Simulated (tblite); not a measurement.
**Geometry relaxation of C4H9FSi**

The run: geometry relaxation of C4H9FSi. Method and program: GFN2-xTB geometry optimisation, gas phase (tblite 0.8.0).

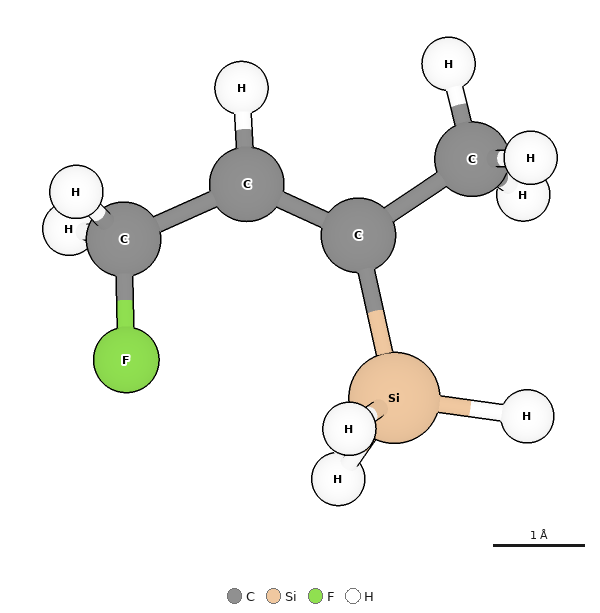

The structure as given in the input (ball-and-stick view, seen at a tilt).

Summary:

| quantity | value |
| --- | --- |
| outcome | converged |
| total energy | −532.8908 eV |
| hardware | 1 CPU thread, shared host |
| peak memory | 0.18 GiB |

Input:
```
{"job": {"kind": "relax", "xc": "GFN2-xTB", "basis": "xTB"}, "charge": 0, "multiplicity": 1}
C      1.982800     0.094800     0.087500
C      0.464000    -0.011000     0.010900
Si    -0.140500    -1.785700     0.039200
C     -0.299900     1.102100    -0.051700
C     -1.792100     1.250100    -0.109600
F     -2.463700     0.069300    -0.121400
H      2.361800    -0.348700     1.006200
H      2.312200     1.146900     0.082100
H      2.449500    -0.399600    -0.768300
H     -0.888200    -2.077900    -1.215900
H     -1.001900    -2.017200     1.229300
H      1.013900    -2.701000     0.115100
H      0.204900     2.060100    -0.033300
H     -2.058300     1.785900    -1.034600
H     -2.148900     1.839700     0.742700
```

The first line tells a small driver script what to run in tblite; the rest is the geometry in Å.

Command:
```bash
OMP_NUM_THREADS=1 python <driver script> task.json out
```

The program's output:
```
step      E/eV     max force
  0    -532.79223    1.397
  1    -532.83342    0.980
  2    -532.85078    0.278
  3    -532.85838    0.189
  4    -532.86402    0.154
  5    -532.86748    0.170
  6    -532.87169    0.189
  7    -532.87523    0.176
  8    -532.87830    0.131
  9    -532.88032    0.087
 10    -532.88185    0.088
 11    -532.88315    0.103
 12    -532.88437    0.104
 13    -532.88541    0.078
 14    -532.88627    0.086
 15    -532.88705    0.077
 16    -532.88777    0.079
 17    -532.88836    0.063
 18    -532.88877    0.044
 19    -532.88906    0.042
 20    -532.88933    0.046
 21    -532.88965    0.050
 22    -532.88998    0.046
 23    -532.89024    0.039
 24    -532.89040    0.028
 25    -532.89051    0.022
 26    -532.89059    0.019
 27    -532.89065    0.019
 28    -532.89069    0.014
 29    -532.89073    0.016
 30    -532.89076    0.019
 31    -532.89080    0.019
 32    -532.89082    0.012
 33    -532.89084    0.009
```

Trajectory as extended XYZ (Å, eV, eV/Å), 15 of the 34 frames kept, from step=0 to step=33:
```
15
Properties=species:S:1:pos:R:3:forces:R:3 step=0 energy=-532.79223
C     1.9828    0.0948    0.0875   -0.3620   0.7830  -0.1510
C     0.4640   -0.0110    0.0109   -0.0200   1.0170   0.0320
Si   -0.1405   -1.7857    0.0392   -0.8430  -0.5730  -0.0950
C    -0.2999    1.1021   -0.0517    0.9390  -1.0080   0.2320
C    -1.7921    1.2501   -0.1096    0.6010   0.2280  -0.2770
F    -2.4637    0.0693   -0.1214   -0.1420  -0.3230   0.0630
H     2.3618   -0.3487    1.0062   -0.1190  -0.1500  -0.0790
H     2.3122    1.1469    0.0821   -0.1570  -0.2850  -0.0410
H     2.4495   -0.3996   -0.7683   -0.1480  -0.0350   0.1870
H    -0.8882   -2.0779   -1.2159    0.2360   0.0780   0.3720
H    -1.0019   -2.0172    1.2293    0.2560   0.0720  -0.3190
H     1.0139   -2.7010    0.1151   -0.0650   0.1520  -0.0030
H     0.2049    2.0601   -0.0333   -0.0730   0.1650  -0.0500
H    -2.0583    1.7859   -1.0346   -0.0610  -0.0530   0.0280
H    -2.1489    1.8397    0.7427   -0.0430  -0.0690   0.1020
15
Properties=species:S:1:pos:R:3:forces:R:3 step=2 energy=-532.85078
C     1.9735    0.1120    0.0846    0.0350  -0.0930   0.0550
C     0.4717   -0.0019    0.0127   -0.0450  -0.1950   0.0400
Si   -0.1616   -1.7978    0.0366   -0.0900   0.0440  -0.0160
C    -0.2842    1.0924   -0.0460    0.1780  -0.0020   0.0800
C    -1.7750    1.2529   -0.1152    0.1180  -0.1430   0.0510
F    -2.4660    0.0625   -0.1197    0.1410   0.0550   0.0260
H     2.3568   -0.3519    1.0018   -0.1860   0.0090  -0.2060
H     2.3087    1.1427    0.0807   -0.0200   0.2300  -0.0400
H     2.4440   -0.3998   -0.7621   -0.1750   0.0410   0.1580
H    -0.8823   -2.0759   -1.2064    0.0100  -0.0030   0.0350
H    -0.9953   -2.0153    1.2209    0.0290   0.0130  -0.0480
H     1.0114   -2.6959    0.1150   -0.1230   0.1570  -0.0100
H     0.2021    2.0631   -0.0349   -0.0160   0.1020  -0.0300
H    -2.0595    1.7844   -1.0344    0.0330  -0.0550  -0.0120
H    -2.1488    1.8366    0.7443    0.1090  -0.1590  -0.0810
15
Properties=species:S:1:pos:R:3:forces:R:3 step=5 energy=-532.86748
C     1.9695    0.1183    0.0861   -0.0290   0.0460  -0.0100
C     0.4728   -0.0113    0.0170   -0.0200   0.1620   0.0120
Si   -0.1730   -1.7960    0.0350    0.0030   0.0810   0.0000
C    -0.2698    1.0910   -0.0387   -0.0500   0.0260  -0.0280
C    -1.7588    1.2443   -0.1156    0.0020  -0.0090  -0.0160
F    -2.4533    0.0605   -0.1169    0.1140  -0.1260   0.0010
H     2.3420   -0.3551    0.9902    0.0030  -0.0280   0.1060
H     2.3028    1.1562    0.0770   -0.0840  -0.0090  -0.0050
H     2.4295   -0.3989   -0.7520   -0.0070  -0.0250  -0.0910
H    -0.8823   -2.0765   -1.2044   -0.0750  -0.0190  -0.0890
H    -0.9937   -2.0142    1.2175   -0.0780  -0.0080   0.0740
H     1.0000   -2.6804    0.1140   -0.0090   0.0470  -0.0050
H     0.2014    2.0713   -0.0377    0.0450  -0.0290   0.0010
H    -2.0538    1.7768   -1.0333    0.1040  -0.0710   0.0080
H    -2.1378    1.8220    0.7397    0.0820  -0.0370   0.0420
15
Properties=species:S:1:pos:R:3:forces:R:3 step=7 energy=-532.87523
C     1.9656    0.1239    0.0869    0.0130  -0.0520   0.0020
C     0.4716   -0.0067    0.0210    0.0640   0.0440  -0.0120
Si   -0.1800   -1.7865    0.0339   -0.1530   0.0110  -0.0150
C    -0.2653    1.0943   -0.0366   -0.0450   0.1280  -0.0590
C    -1.7490    1.2365   -0.1162   -0.0370  -0.0030   0.0170
F    -2.4338    0.0488   -0.1150    0.0760  -0.1580  -0.0120
H     2.3319   -0.3588    0.9908    0.0420   0.0590   0.0600
H     2.2919    1.1653    0.0741   -0.0410  -0.0970   0.0200
H     2.4188   -0.3998   -0.7526    0.0150   0.0320  -0.0580
H    -0.8891   -2.0784   -1.2109   -0.0150   0.0250   0.0220
H    -0.9996   -2.0140    1.2217   -0.0300   0.0180  -0.0090
H     0.9916   -2.6657    0.1130    0.0550  -0.0060  -0.0020
H     0.2051    2.0746   -0.0395    0.0410  -0.0190   0.0090
H    -2.0409    1.7656   -1.0326    0.0300  -0.0190  -0.0670
H    -2.1233    1.8089    0.7401   -0.0150   0.0380   0.1040
15
Properties=species:S:1:pos:R:3:forces:R:3 step=9 energy=-532.88032
C     1.9642    0.1236    0.0877    0.0030  -0.0670   0.0030
C     0.4715   -0.0001    0.0225   -0.0100  -0.0820  -0.0260
Si   -0.1915   -1.7785    0.0326   -0.0580  -0.0310   0.0020
C    -0.2637    1.1013   -0.0388    0.0500   0.0150  -0.0170
C    -1.7461    1.2311   -0.1153   -0.0100   0.0040   0.0210
F    -2.4145    0.0319   -0.1145    0.0750  -0.0370  -0.0040
H     2.3282   -0.3575    0.9953    0.0470   0.0700  -0.0130
H     2.2823    1.1659    0.0735    0.0300  -0.0630   0.0260
H     2.4129   -0.3985   -0.7570    0.0220   0.0410   0.0080
H    -0.8956   -2.0782   -1.2150   -0.0040   0.0430   0.0530
H    -1.0064   -2.0128    1.2247   -0.0140   0.0310  -0.0450
H     0.9884   -2.6555    0.1120   -0.0170   0.0340  -0.0070
H     0.2108    2.0771   -0.0401    0.0260   0.0610   0.0010
H    -2.0304    1.7563   -1.0358   -0.0620  -0.0170  -0.0320
H    -2.1145    1.8018    0.7462   -0.0780  -0.0010   0.0300
15
Properties=species:S:1:pos:R:3:forces:R:3 step=12 energy=-532.88437
C     1.9626    0.1176    0.0879    0.0000   0.0290  -0.0080
C     0.4697   -0.0015    0.0204   -0.0140   0.0360  -0.0020
Si   -0.2034   -1.7762    0.0324    0.0610   0.0160   0.0100
C    -0.2576    1.1069   -0.0417    0.0080  -0.0230   0.0290
C    -1.7437    1.2288   -0.1132    0.0430   0.0050  -0.0170
F    -2.3915    0.0166   -0.1143    0.0460   0.0380   0.0130
H     2.3325   -0.3498    0.9983    0.0270  -0.0320  -0.0060
H     2.2795    1.1588    0.0762    0.0330   0.0230   0.0010
H     2.4130   -0.3942   -0.7602    0.0370  -0.0310   0.0100
H    -0.9022   -2.0729   -1.2131   -0.0480   0.0170  -0.0200
H    -1.0145   -2.0083    1.2227   -0.0490   0.0140   0.0110
H     0.9835   -2.6443    0.1105   -0.0300   0.0140  -0.0030
H     0.2178    2.0844   -0.0405   -0.0010  -0.0170  -0.0060
H    -2.0316    1.7467   -1.0395   -0.0670  -0.0300   0.0580
H    -2.1185    1.7955    0.7521   -0.0460  -0.0590  -0.0720
15
Properties=species:S:1:pos:R:3:forces:R:3 step=14 energy=-532.88627
C     1.9621    0.1162    0.0877    0.0440   0.0370  -0.0010
C     0.4690   -0.0017    0.0193    0.0560   0.0620   0.0190
Si   -0.2069   -1.7742    0.0329   -0.0160   0.0430  -0.0050
C    -0.2533    1.1095   -0.0410   -0.0270   0.0260   0.0120
C    -1.7387    1.2275   -0.1131   -0.0070  -0.0180  -0.0130
F    -2.3756    0.0109   -0.1132   -0.0050  -0.0340   0.0090
H     2.3364   -0.3478    0.9983    0.0000  -0.0540  -0.0090
H     2.2808    1.1569    0.0777    0.0190   0.0340  -0.0120
H     2.4153   -0.3939   -0.7601    0.0230  -0.0370   0.0120
H    -0.9090   -2.0684   -1.2125   -0.0340   0.0140  -0.0080
H    -1.0221   -2.0046    1.2215   -0.0340   0.0120   0.0050
H     0.9786   -2.6371    0.1095    0.0220  -0.0370   0.0030
H     0.2213    2.0876   -0.0412    0.0060  -0.0360  -0.0010
H    -2.0379    1.7395   -1.0377   -0.0310   0.0040   0.0180
H    -2.1244    1.7876    0.7500   -0.0160  -0.0160  -0.0280
15
Properties=species:S:1:pos:R:3:forces:R:3 step=16 energy=-532.88777
C     1.9652    0.1174    0.0875    0.0450   0.0060   0.0070
C     0.4717    0.0021    0.0198    0.0490   0.0010   0.0190
Si   -0.2100   -1.7694    0.0330   -0.0360   0.0230  -0.0070
C    -0.2514    1.1125   -0.0396   -0.0040   0.0190  -0.0130
C    -1.7359    1.2249   -0.1138   -0.0490  -0.0360   0.0050
F    -2.3636    0.0042   -0.1117   -0.0350  -0.0710  -0.0030
H     2.3394   -0.3500    0.9974   -0.0130  -0.0260  -0.0170
H     2.2837    1.1582    0.0780    0.0320   0.0200  -0.0140
H     2.4189   -0.3962   -0.7590    0.0030  -0.0060   0.0180
H    -0.9167   -2.0637   -1.2126   -0.0020   0.0240   0.0260
H    -1.0305   -2.0006    1.2207    0.0020   0.0190  -0.0260
H     0.9758   -2.6340    0.1089    0.0010  -0.0270   0.0030
H     0.2246    2.0882   -0.0419    0.0090   0.0180   0.0030
H    -2.0453    1.7342   -1.0351    0.0020   0.0160  -0.0340
H    -2.1305    1.7802    0.7463   -0.0020   0.0220   0.0330
15
Properties=species:S:1:pos:R:3:forces:R:3 step=19 energy=-532.88906
C     1.9713    0.1193    0.0879   -0.0130  -0.0020   0.0020
C     0.4770    0.0062    0.0215   -0.0190   0.0000  -0.0050
Si   -0.2128   -1.7639    0.0329    0.0290   0.0020   0.0030
C    -0.2505    1.1149   -0.0398    0.0000  -0.0130  -0.0090
C    -1.7384    1.2199   -0.1140    0.0030  -0.0090   0.0050
F    -2.3588   -0.0061   -0.1110   -0.0150   0.0090  -0.0070
H     2.3417   -0.3544    0.9956    0.0020   0.0070   0.0070
H     2.2909    1.1604    0.0770    0.0380  -0.0160  -0.0010
H     2.4232   -0.3988   -0.7568   -0.0010   0.0120  -0.0040
H    -0.9232   -2.0571   -1.2101    0.0040   0.0230   0.0100
H    -1.0369   -1.9952    1.2175    0.0080   0.0190  -0.0130
H     0.9725   -2.6346    0.1088   -0.0420   0.0050   0.0000
H     0.2271    2.0903   -0.0421   -0.0310   0.0160  -0.0010
H    -2.0515    1.7310   -1.0353    0.0210  -0.0330   0.0020
H    -2.1361    1.7762    0.7459    0.0160  -0.0200   0.0090
15
Properties=species:S:1:pos:R:3:forces:R:3 step=21 energy=-532.88965
C     1.9732    0.1200    0.0883   -0.0120   0.0010  -0.0040
C     0.4786    0.0075    0.0221   -0.0020   0.0270  -0.0130
Si   -0.2124   -1.7612    0.0329    0.0090   0.0160   0.0000
C    -0.2502    1.1153   -0.0410   -0.0160   0.0010   0.0090
C    -1.7398    1.2164   -0.1135    0.0310   0.0060  -0.0040
F    -2.3590   -0.0107   -0.1114    0.0000   0.0370   0.0000
H     2.3424   -0.3559    0.9953    0.0060   0.0120   0.0170
H     2.2978    1.1600    0.0763    0.0140  -0.0250   0.0090
H     2.4246   -0.3987   -0.7558   -0.0010   0.0020  -0.0160
H    -0.9253   -2.0519   -1.2076   -0.0040   0.0160  -0.0170
H    -1.0384   -1.9909    1.2145   -0.0050   0.0140   0.0170
H     0.9674   -2.6349    0.1088   -0.0020  -0.0170   0.0020
H     0.2250    2.0930   -0.0422   -0.0460  -0.0180  -0.0050
H    -2.0517    1.7269   -1.0360    0.0110  -0.0350   0.0190
H    -2.1367    1.7731    0.7474    0.0160  -0.0380  -0.0150
15
Properties=species:S:1:pos:R:3:forces:R:3 step=24 energy=-532.89040
C     1.9759    0.1205    0.0887    0.0170  -0.0060  -0.0040
C     0.4814    0.0116    0.0216    0.0200  -0.0090  -0.0050
Si   -0.2126   -1.7550    0.0327   -0.0210  -0.0060  -0.0020
C    -0.2504    1.1164   -0.0414    0.0080  -0.0010   0.0120
C    -1.7386    1.2111   -0.1131   -0.0010  -0.0040  -0.0040
F    -2.3573   -0.0154   -0.1117   -0.0020  -0.0080   0.0070
H     2.3437   -0.3565    0.9961   -0.0020   0.0090   0.0020
H     2.3085    1.1575    0.0766   -0.0110   0.0040   0.0120
H     2.4262   -0.3985   -0.7561   -0.0050  -0.0090  -0.0080
H    -0.9294   -2.0421   -1.2063    0.0030   0.0130  -0.0230
H    -1.0421   -1.9825    1.2123   -0.0010   0.0140   0.0240
H     0.9600   -2.6366    0.1090    0.0160  -0.0180   0.0010
H     0.2180    2.0962   -0.0430   -0.0140   0.0090  -0.0040
H    -2.0515    1.7172   -1.0357   -0.0060   0.0130  -0.0110
H    -2.1362    1.7642    0.7483    0.0000  -0.0010   0.0030
15
Properties=species:S:1:pos:R:3:forces:R:3 step=26 energy=-532.89059
C     1.9774    0.1202    0.0884    0.0050  -0.0020  -0.0010
C     0.4831    0.0121    0.0210   -0.0040  -0.0160   0.0020
Si   -0.2136   -1.7542    0.0326    0.0030  -0.0190   0.0010
C    -0.2502    1.1162   -0.0406    0.0090  -0.0090  -0.0020
C    -1.7383    1.2100   -0.1134   -0.0100  -0.0060   0.0000
F    -2.3573   -0.0162   -0.1113   -0.0010  -0.0150   0.0020
H     2.3441   -0.3558    0.9967    0.0020  -0.0020  -0.0020
H     2.3101    1.1569    0.0776   -0.0070   0.0120   0.0030
H     2.4262   -0.3991   -0.7570    0.0020  -0.0070   0.0010
H    -0.9300   -2.0391   -1.2079    0.0080   0.0120  -0.0100
H    -1.0428   -1.9797    1.2138    0.0080   0.0140   0.0080
H     0.9596   -2.6384    0.1092   -0.0130   0.0040  -0.0010
H     0.2151    2.0972   -0.0434    0.0020   0.0150   0.0000
H    -2.0517    1.7159   -1.0361   -0.0010   0.0110  -0.0050
H    -2.1360    1.7621    0.7484   -0.0030   0.0090   0.0030
15
Properties=species:S:1:pos:R:3:forces:R:3 step=28 energy=-532.89069
C     1.9784    0.1200    0.0882   -0.0090   0.0010   0.0010
C     0.4839    0.0116    0.0208   -0.0110  -0.0010   0.0030
Si   -0.2141   -1.7548    0.0326    0.0060  -0.0030   0.0000
C    -0.2497    1.1157   -0.0403   -0.0050  -0.0040  -0.0080
C    -1.7386    1.2090   -0.1135    0.0000  -0.0020   0.0020
F    -2.3578   -0.0174   -0.1110    0.0040  -0.0020  -0.0010
H     2.3444   -0.3556    0.9969    0.0060  -0.0050  -0.0030
H     2.3106    1.1572    0.0783   -0.0070   0.0020  -0.0040
H     2.4264   -0.3999   -0.7574    0.0060   0.0000   0.0050
H    -0.9297   -2.0367   -1.2094    0.0080   0.0090  -0.0030
H    -1.0425   -1.9773    1.2151    0.0090   0.0110   0.0020
H     0.9586   -2.6396    0.1092   -0.0130   0.0020  -0.0010
H     0.2134    2.0983   -0.0437    0.0040  -0.0070   0.0020
H    -2.0518    1.7158   -1.0365    0.0020  -0.0020   0.0090
H    -2.1359    1.7615    0.7486   -0.0010   0.0030  -0.0050
15
Properties=species:S:1:pos:R:3:forces:R:3 step=31 energy=-532.89080
C     1.9784    0.1199    0.0882   -0.0030  -0.0020   0.0020
C     0.4837    0.0110    0.0211    0.0070   0.0050  -0.0010
Si   -0.2143   -1.7551    0.0325   -0.0080   0.0170  -0.0020
C    -0.2499    1.1150   -0.0411   -0.0040   0.0030   0.0030
C    -1.7388    1.2076   -0.1134    0.0030   0.0030   0.0000
F    -2.3574   -0.0192   -0.1108    0.0010   0.0050  -0.0010
H     2.3455   -0.3562    0.9965   -0.0010   0.0010  -0.0020
H     2.3102    1.1575    0.0784   -0.0080  -0.0080  -0.0040
H     2.4274   -0.4005   -0.7568   -0.0010   0.0070   0.0040
H    -0.9283   -2.0326   -1.2112    0.0040   0.0020  -0.0010
H    -1.0412   -1.9729    1.2168    0.0030   0.0030   0.0020
H     0.9559   -2.6408    0.1092    0.0060  -0.0130   0.0000
H     0.2123    2.0982   -0.0436    0.0050  -0.0150  -0.0010
H    -2.0518    1.7151   -1.0357   -0.0040  -0.0050  -0.0010
H    -2.1361    1.7609    0.7481   -0.0010  -0.0030   0.0010
15
Properties=species:S:1:pos:R:3:forces:R:3 step=33 energy=-532.89084
C     1.9782    0.1197    0.0884    0.0030  -0.0010   0.0010
C     0.4838    0.0110    0.0212    0.0040  -0.0020  -0.0010
Si   -0.2146   -1.7544    0.0324    0.0010   0.0020   0.0000
C    -0.2502    1.1146   -0.0413    0.0030   0.0000   0.0060
C    -1.7388    1.2072   -0.1133   -0.0010   0.0020  -0.0010
F    -2.3570   -0.0196   -0.1108   -0.0030   0.0010   0.0000
H     2.3460   -0.3563    0.9962   -0.0040   0.0020   0.0020
H     2.3092    1.1573    0.0782   -0.0020   0.0010  -0.0020
H     2.4278   -0.4003   -0.7563   -0.0030   0.0040  -0.0020
H    -0.9274   -2.0309   -1.2122    0.0010   0.0000   0.0000
H    -1.0404   -1.9710    1.2177    0.0000   0.0010   0.0000
H     0.9550   -2.6419    0.1091   -0.0020  -0.0050   0.0000
H     0.2124    2.0973   -0.0437    0.0080  -0.0010  -0.0010
H    -2.0520    1.7147   -1.0354   -0.0050  -0.0020  -0.0070
H    -2.1363    1.7606    0.7480   -0.0010  -0.0030   0.0050
```

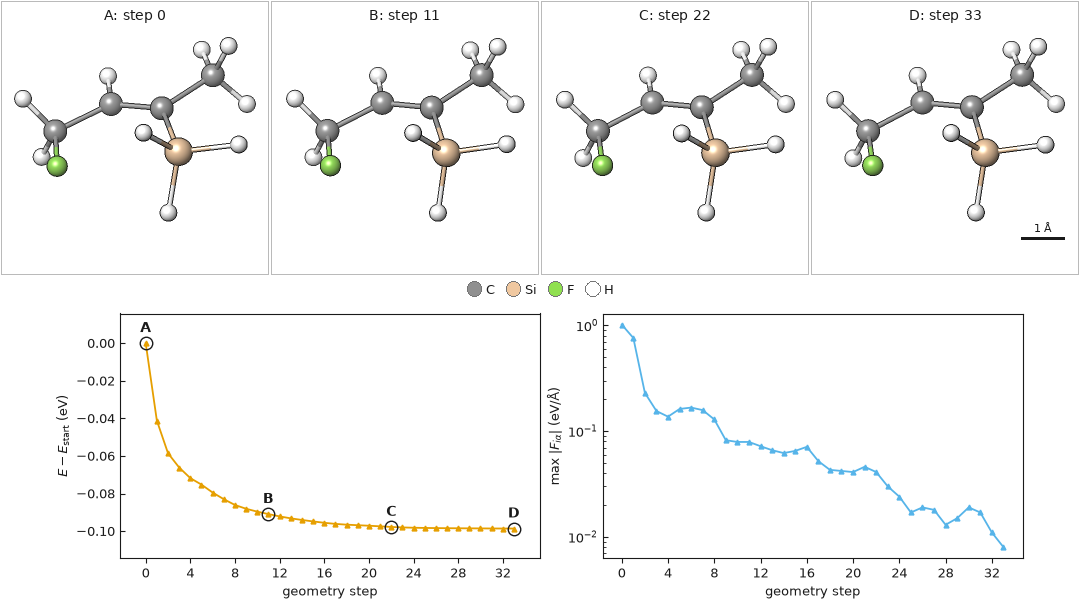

Frames of the relaxation (ball-and-stick view, seen at a tilt) above the curves, on which the letters mark them (steps are counted from 0).

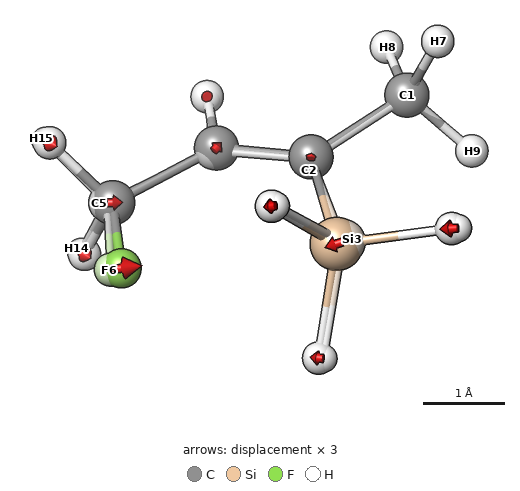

Start (faint) and end (solid) with the displacements as red arrows, magnified 3 times (ball-and-stick view, seen at a tilt). The two geometries are laid on each other by the best rigid fit. After 33 geometry steps the energy has fallen by 0.099 eV. The largest force component goes from 1 to 0.008 eV/Å. F6 moves most after the best rigid fit: 0.14 Å. Largest moves by element: F 0.14 Å, H 0.08 Å, Si 0.08 Å, C 0.07 Å. Among the contacts that change: Si3–H10 1.490 → 1.461 Å, C2–C4 1.351 → 1.327 Å, C1–C2 1.524 → 1.500 Å, C2–Si3 1.875 → 1.899 Å. Among the angles that change: C2–Si3–H12 109.6° → 105.6°, C2–C4–H13 117.7° → 121.1°, C1–C2–Si3 112.7° → 115.7°. (Atoms are counted from 1 in the order of the input.)

The GFN2-xTB geometry optimisation behind this (15 atoms in its input) took 0.18 s on one thread of Arm Neoverse V1. The machine was shared with other jobs, which can slow a run.
